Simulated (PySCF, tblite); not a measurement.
# Ethyl bromide (C2H5Br): isotopologues and vibrational averages

How do isotopes change the rotational constants and shieldings of Ethyl bromide (C2H5Br) (`CCBr`)?

Computed with tblite 0.8.0 (tight binding) and PySCF 2.14.0 (DFT, with response routines of our own); each step states its level. Atoms count from 0 throughout.

### 1 The starting structure

8 atoms, charge 0, multiplicity 1; geometry from: force field or distance geometry start.

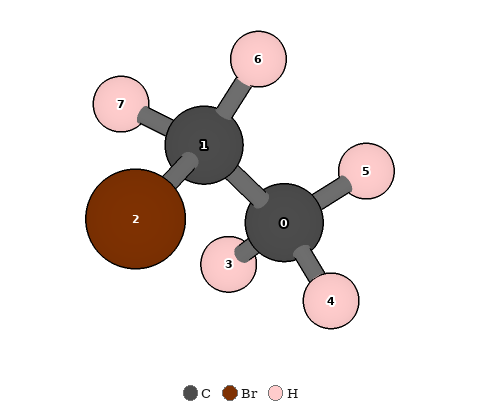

The starting geometry (carbon dark grey, bromine brown, hydrogen pink), atoms numbered.

### 2 GFN2-xTB relaxation, lowest of a short conformer search

What the job is given:

```
{"job": {"xc": "GFN2-xTB", "basis": "xTB", "kind": "relax"}, "charge": 0, "multiplicity": 1}
C     -0.751500     0.139500    -0.076700
C      0.621400    -0.236700     0.058600
Br     1.961500     1.106400    -0.276000
H     -1.168500    -0.188300    -1.093900
H     -0.926500     1.227600     0.057600
H     -1.476500    -0.352200     0.660000
H      0.828900    -0.572100     1.119400
H      0.947500    -1.086400    -0.547300
```

The run is started by

```console
$ OMP_NUM_THREADS=1 python ens_run.py task.json out
```

One launch serves the whole session.

The log of the run:

```text
step      E/eV     max force
  0    -296.51767    4.450
  1    -296.78984    0.735
  2    -296.80751    0.402
  3    -296.82475    0.303
  4    -296.82944    0.274
  5    -296.83515    0.200
  6    -296.83743    0.139
  7    -296.83935    0.127
  8    -296.84085    0.159
  9    -296.84285    0.168
 10    -296.84476    0.158
 11    -296.84671    0.131
 12    -296.84911    0.180
 13    -296.85252    0.246
 14    -296.85659    0.252
 15    -296.86126    0.290
 16    -296.86701    0.257
 17    -296.87335    0.266
 18    -296.88056    0.307
 19    -296.88877    0.248
 20    -296.89525    0.234
 21    -296.89928    0.212
 22    -296.90207    0.356
 23    -296.90773    0.317
 24    -296.91326    0.152
 25    -296.91612    0.125
 26    -296.91701    0.113
 27    -296.91788    0.073
 28    -296.91839    0.039
 29    -296.91860    0.021
 30    -296.91865    0.017
 31    -296.91867    0.014
 32    -296.91869    0.009
 33    -296.91871    0.006
 34    -296.91871    0.003
```

The energy fell by 0.401 eV, and the atoms moved 0.31 Å (root mean square).

### 3 Tight optimisation and Hessian

What the job is given:

```
{"job": {"xc": "B3LYP", "basis": "pcSseg-1", "grid": 2, "temperatures": [300, 700], "kind": "geom"}, "charge": 0, "multiplicity": 1}
C     -0.791555     0.142890    -0.084074
C      0.641618    -0.282061     0.147900
Br     1.893103     1.015041    -0.621186
H     -1.004208     0.219818    -1.148441
H     -0.988434     1.108215     0.378031
H     -1.462725    -0.595177     0.352095
H      0.882693    -0.336930     1.208551
H      0.865737    -1.234148    -0.331136
```

The log of the run:

```text
step   0  E = -72195.4807203 eV  max force = 0.25445
step   1  E = -72195.4895977 eV  max force = 0.06971
step   2  E = -72195.4897069 eV  max force = 0.00507
step   3  E = -72195.4897074 eV  max force = 0.00042
step   4  E = -72195.4897074 eV  max force = 0.00042
step   5  E = -72195.4897074 eV  max force = 0.00039
harmonic wavenumbers (cm-1): 263.4 286.6 551.8 780.7 973.2 1035.3 1076.6 1263.4 1276.4 1406.1 1475.1 1483.9 1492.1 3019.3 3083.1 3095.9 3111.9 3152.9
```

It took 5.9 min on 1 thread of Arm Neoverse N1, shared host; peak memory 0.64 GiB.

### 4 Displacements along the modes, parent

What the job is given:

```
{"job": {"xc": "B3LYP", "basis": "pcSseg-1", "grid": 2, "temperatures": [300, 700], "kind": "vib", "mass_numbers": [12, 12, 79, 1, 1, 1, 1, 1]}, "charge": 0, "multiplicity": 1}
C     -0.796480     0.144439    -0.085067
C      0.638079    -0.280859     0.147206
Br     1.927109     1.012610    -0.619755
H     -1.022720     0.219815    -1.153067
H     -1.006265     1.112543     0.379985
H     -1.471623    -0.601176     0.356352
H      0.892268    -0.337626     1.206099
H      0.875861    -1.232097    -0.330014
```

The log of the run:

```text
mode    cm-1    km/mol   phi_rrr   E(+)/cm-1  E(-)/cm-1
  1    263.39     0.01       4.0      63.34      63.71
  2    286.61     2.55     -35.3      50.53      53.07
  3    551.79    17.00    -154.0      94.12     105.20
  4    780.74     4.56      -2.0     142.37     142.22
  5    973.24    18.16    -135.1     170.59     180.31
  6   1035.35     0.01       0.9     186.90     187.32
  7   1076.61     0.28    -152.0     188.55     199.49
  8   1263.40     0.50      -0.8     227.85     227.52
  9   1276.45    55.44     -48.5     228.73     232.26
 10   1406.10     6.18    -108.1     249.54     257.34
 11   1475.07    13.16      -0.3     265.56     265.56
 12   1483.91     2.22    -107.0     263.42     271.16
 13   1492.11     3.46      75.6     271.40     265.93
 14   3019.26    17.69   -1222.7     501.84     589.71
 15   3083.14     0.25     627.4     578.71     533.59
 16   3095.90    22.59    -360.6     545.38     571.32
 17   3111.87     6.31      -2.1     562.46     562.76
 18   3152.94     7.67       7.9     570.34     569.67
```

Run time: 6.3 min. Hardware: 1 thread of Arm Neoverse N1, shared host; peak memory 0.64 GiB.

### 5 Displacements along the modes, 2H at atom 6

What the job is given:

```
{"job": {"xc": "B3LYP", "basis": "pcSseg-1", "grid": 2, "temperatures": [300, 700], "kind": "vib", "mass_numbers": [12, 12, 79, 1, 1, 1, 2, 1]}, "charge": 0, "multiplicity": 1}
C     -0.796480     0.144439    -0.085067
C      0.638079    -0.280859     0.147206
Br     1.927109     1.012610    -0.619755
H     -1.022720     0.219815    -1.153067
H     -1.006265     1.112543     0.379985
H     -1.471623    -0.601176     0.356352
H      0.892268    -0.337626     1.206099
H      0.875861    -1.232097    -0.330014
```

The log of the run:

```text
mode    cm-1    km/mol   phi_rrr   E(+)/cm-1  E(-)/cm-1
  1    261.93     0.00       5.1      63.67      64.02
  2    285.34     2.48      35.2      52.84      50.31
  3    539.81    15.19    -148.1      92.14     102.79
  4    689.08     3.21      19.8     125.75     124.49
  5    817.11     0.63     -10.3     147.38     148.31
  6    980.00    17.23     109.6     180.50     172.79
  7   1069.50     0.75    -118.0     188.47     197.04
  8   1133.29    22.74      30.9     205.49     202.90
  9   1243.85    29.33      39.7     226.13     223.20
 10   1340.07     4.38     -46.8     240.26     243.34
 11   1408.55     4.49     114.6     257.99     249.75
 12   1474.63    13.30       5.5     265.70     265.27
 13   1491.46     4.56     -78.2     265.73     271.38
 14   2292.42     5.09    1240.0     460.22     371.08
 15   3019.28    17.76   -1221.7     501.87     589.67
 16   3089.32     7.65    -243.4     549.21     566.70
 17   3109.53     6.60      94.2     565.01     558.37
 18   3127.26    14.05    -939.4     531.94     599.40
```

It took 6.4 min on 1 thread of Arm Neoverse N1, shared host; peak memory 0.64 GiB.

### 6 Displacements along the modes, 13C at atom 1

What the job is given:

```
{"job": {"xc": "B3LYP", "basis": "pcSseg-1", "grid": 2, "temperatures": [300, 700], "kind": "vib", "mass_numbers": [12, 13, 79, 1, 1, 1, 1, 1]}, "charge": 0, "multiplicity": 1}
C     -0.796480     0.144439    -0.085067
C      0.638079    -0.280859     0.147206
Br     1.927109     1.012610    -0.619755
H     -1.022720     0.219815    -1.153067
H     -1.006265     1.112543     0.379985
H     -1.471623    -0.601176     0.356352
H      0.892268    -0.337626     1.206099
H      0.875861    -1.232097    -0.330014
```

The log of the run:

```text
mode    cm-1    km/mol   phi_rrr   E(+)/cm-1  E(-)/cm-1
  1    262.74     0.00       4.1      63.41      63.79
  2    284.94     2.50     -35.2      50.24      52.77
  3    537.00    16.69    -150.3      91.57     102.39
  4    777.73     4.63      -2.1     141.86     141.70
  5    964.96    17.64    -160.3     168.19     179.73
  6   1031.62     0.00       1.0     186.20     186.63
  7   1064.07     0.51    -124.9     187.28     196.27
  8   1259.94     0.49      -0.9     227.23     226.91
  9   1269.19    51.55     -46.0     227.51     230.86
 10   1406.03     6.04    -108.1     249.52     257.33
 11   1474.76    13.18       0.7     265.51     265.50
 12   1478.79     2.13    -106.6     262.51     270.22
 13   1491.76     3.88      76.4     271.36     265.84
 14   3019.26    17.69   -1222.7     501.84     589.71
 15   3079.22     2.20     909.8     588.57     523.15
 16   3093.67    20.45     -50.8     556.24     559.90
 17   3110.44     4.82      -2.3     561.86     562.20
 18   3141.93     9.11      -7.4     567.37     567.99
```

It took 6.3 min on 1 thread of Arm Neoverse N1, shared host; peak memory 0.64 GiB.

### 7 Displacements along the modes, 2H at atom 3, 2H at atom 4, 2H at atom 5, 2H at atom 6, 2H at atom 7

What the job is given:

```
{"job": {"xc": "B3LYP", "basis": "pcSseg-1", "grid": 2, "temperatures": [300, 700], "kind": "vib", "mass_numbers": [12, 12, 79, 2, 2, 2, 2, 2]}, "charge": 0, "multiplicity": 1}
C     -0.796480     0.144439    -0.085067
C      0.638079    -0.280859     0.147206
Br     1.927109     1.012610    -0.619755
H     -1.022720     0.219815    -1.153067
H     -1.006265     1.112543     0.379985
H     -1.471623    -0.601176     0.356352
H      0.892268    -0.337626     1.206099
H      0.875861    -1.232097    -0.330014
```

The log of the run:

```text
mode    cm-1    km/mol   phi_rrr   E(+)/cm-1  E(-)/cm-1
  1    191.15     0.05       2.6      41.46      41.68
  2    255.25     1.95     -27.4      45.15      47.13
  3    507.86    11.69    -128.4      87.06      96.30
  4    574.90     1.80       0.9     104.25     104.34
  5    760.61     4.02      16.3     137.68     136.50
  6    764.67     0.04       0.9     138.32     138.02
  7    904.24     0.04      87.1     165.98     159.72
  8    985.05     0.00       0.1     177.51     177.24
  9   1003.33    53.30      51.8     182.72     178.97
 10   1060.83     7.20      -1.7     190.99     191.04
 11   1066.98     3.82      17.9     192.75     191.46
 12   1085.14     3.58      -0.6     195.38     195.42
 13   1175.16     7.88     212.0     219.44     204.19
 14   2171.99     6.88    -647.9     368.45     415.05
 15   2245.08     6.79     814.9     434.75     376.14
 16   2287.56     5.28    -246.2     404.15     421.84
 17   2309.64     3.57      -1.0     417.11     417.28
 18   2343.62     3.44      -2.7     423.17     423.45
```

It took 6.3 min on 1 thread of Arm Neoverse N1, shared host; peak memory 0.64 GiB.

### 8 Displacements along the modes, 13C at atom 0

What the job is given:

```
{"job": {"xc": "B3LYP", "basis": "pcSseg-1", "grid": 2, "temperatures": [300, 700], "kind": "vib", "mass_numbers": [13, 12, 79, 1, 1, 1, 1, 1]}, "charge": 0, "multiplicity": 1}
C     -0.796480     0.144439    -0.085067
C      0.638079    -0.280859     0.147206
Br     1.927109     1.012610    -0.619755
H     -1.022720     0.219815    -1.153067
H     -1.006265     1.112543     0.379985
H     -1.471623    -0.601176     0.356352
H      0.892268    -0.337626     1.206099
H      0.875861    -1.232097    -0.330014
```

The log of the run:

```text
mode    cm-1    km/mol   phi_rrr   E(+)/cm-1  E(-)/cm-1
  1    263.38     0.01       4.0      63.34      63.71
  2    281.74     2.46     -34.4      49.67      52.15
  3    551.44    16.78    -152.6      94.11     105.09
  4    780.53     4.58       2.0     142.17     142.32
  5    962.84    18.66     144.2     178.76     168.38
  6   1032.93     0.00       0.9     186.44     186.87
  7   1065.81     0.59    -138.6     187.10     197.07
  8   1256.50     0.56       0.7     226.29     226.62
  9   1274.33    54.93     -47.5     228.41     231.87
 10   1395.71     5.86    -105.0     247.77     255.36
 11   1473.72    13.04       0.4     265.31     265.31
 12   1483.50     2.50     104.8     271.00     263.42
 13   1490.33     2.98      73.4     270.99     265.69
 14   3015.21    18.14   -1258.7     499.99     590.44
 15   3076.35     1.49     394.0     569.25     540.91
 16   3092.27    21.35    -945.5     524.35     592.34
 17   3101.15     7.23      -1.7     560.69     560.96
 18   3152.14     6.78       8.4     570.39     569.67
```

Run time: 6.4 min. Hardware: 1 thread of Arm Neoverse N1, shared host; peak memory 0.64 GiB.

### 9 Vibrational averages by isotopologue

What the job is given:

```
{"job": {"xc": "B3LYP", "basis": "pcSseg-1", "grid": 2, "temperatures": [300, 700], "kind": "iso"}, "charge": 0, "multiplicity": 1}
C     -0.796480     0.144439    -0.085067
C      0.638079    -0.280859     0.147206
Br     1.927109     1.012610    -0.619755
H     -1.022720     0.219815    -1.153067
H     -1.006265     1.112543     0.379985
H     -1.471623    -0.601176     0.356352
H      0.892268    -0.337626     1.206099
H      0.875861    -1.232097    -0.330014
```

The log of the run:

```text
parent
  Be/MHz 30266.182 3703.586 3442.691
  B0/MHz 29961.374 3673.316 3411.794
  ZPE/cm-1 14413.9
  <sigma>(0 K)/ppm 152.515 131.271 2120.520 29.286 29.285 29.379 27.410 27.409
2H at atom 6
  Be/MHz 26362.619 3643.797 3365.052
  B0/MHz 26118.562 3614.354 3335.445
  ZPE/cm-1 13686.2
  <sigma>(0 K)/ppm 152.656 131.637 2124.819 29.293 29.294 29.387 27.541 27.427
13C at atom 1
  Be/MHz 29458.371 3665.517 3399.272
  B0/MHz 29167.682 3636.027 3369.14
  ZPE/cm-1 14374.0
  <sigma>(0 K)/ppm 152.529 131.303 2121.102 29.287 29.286 29.379 27.413 27.412
2H at atom 3, 2H at atom 4, 2H at atom 5, 2H at atom 6, 2H at atom 7
  Be/MHz 19788.971 3125.601 2895.744
  B0/MHz 19615.918 3102.755 2872.776
  ZPE/cm-1 10846.5
  <sigma>(0 K)/ppm 153.817 132.252 2134.234 29.471 29.470 29.569 27.581 27.581
13C at atom 0
  Be/MHz 29972.723 3573.267 3326.223
  B0/MHz 29672.634 3544.285 3296.639
  ZPE/cm-1 14374.9
  <sigma>(0 K)/ppm 152.526 131.278 2120.611 29.288 29.287 29.380 27.410 27.410
```

Rotational constants (MHz) at equilibrium and in the ground state:

| isotopologue | Be | B0 | zero-point change (cm⁻¹) |
| --- | --- | --- | --- |
| parent | 30266.2, 3703.6, 3442.7 | 29961.4, 3673.3, 3411.8 | 0.0 |
| 2H at atom 6 | 26362.6, 3643.8, 3365.1 | 26118.6, 3614.4, 3335.4 | -727.7 |
| 13C at atom 1 | 29458.4, 3665.5, 3399.3 | 29167.7, 3636.0, 3369.1 | -39.9 |
| 2H at atom 3, 2H at atom 4, 2H at atom 5, 2H at atom 6, 2H at atom 7 | 19789.0, 3125.6, 2895.7 | 19615.9, 3102.8, 2872.8 | -3567.4 |
| 13C at atom 0 | 29972.7, 3573.3, 3326.2 | 29672.6, 3544.3, 3296.6 | -39.0 |

Shieldings of the first species (ppm): at equilibrium, the vibrational parts at 0 K, and the averages:

| atom | equilibrium | anharmonic | harmonic | 0 K | 300 K | 700 K |
| --- | --- | --- | --- | --- | --- | --- |
| C0 | 157.59 | -0.56 | -4.52 | 152.52 | 152.41 | 152.06 |
| C1 | 135.80 | -2.39 | -2.14 | 131.27 | 131.00 | 130.07 |
| Br2 | 2187.97 | -17.98 | -49.46 | 2120.52 | 2110.22 | 2075.00 |
| H3 | 30.00 | -0.06 | -0.65 | 29.29 | 29.26 | 29.15 |
| H4 | 30.00 | -0.06 | -0.65 | 29.28 | 29.26 | 29.15 |
| H5 | 30.10 | -0.01 | -0.71 | 29.38 | 29.36 | 29.27 |
| H6 | 28.09 | -0.21 | -0.47 | 27.41 | 27.39 | 27.29 |
| H7 | 28.09 | -0.21 | -0.47 | 27.41 | 27.39 | 27.29 |

Isotope effects on the shieldings at 0 K (ppb; positive means more shielded):

| atom | 2H at atom 6 | 13C at atom 1 | 2H at atom 3, 2H at atom 4, 2H at atom 5, 2H at atom 6, 2H at atom 7 | 13C at atom 0 |
| --- | --- | --- | --- | --- |
| C0 | 141 | 14 | 1302 | 11 |
| C1 | 365 | 31 | 980 | 6 |
| Br2 | 4299 | 582 | 13715 | 91 |
| H3 | 7 | 1 | 185 | 2 |
| H4 | 9 | 1 | 185 | 2 |
| H5 | 8 | 1 | 190 | 2 |
| H6 | 130 | 3 | 171 | 0 |
| H7 | 18 | 3 | 171 | 0 |

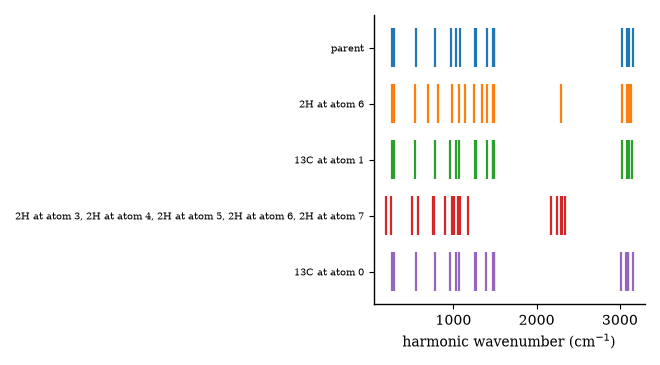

Harmonic wavenumbers of each isotopologue.

### 10 Results

| quantity | value |
| --- | --- |
| point group | Cs |
| B0 of the first species | 29961.4, 3673.3, 3411.8 MHz |
| zero-point energy | 14414 cm⁻¹ |
| zero-point change of σ(Br2) | -67.45 ppm |

What this shows: Zero-point motion changes the shielding of Br2 most, by -67.45 ppm. The largest secondary isotope effect is 13715 ppb on Br2, 2 bonds from the change (2H at atom 3, 2H at atom 4, 2H at atom 5, 2H at atom 6, 2H at atom 7). Internal rotors are held in one well. Spin-orbit coupling is left out, which matters at and beside the heavy atoms.
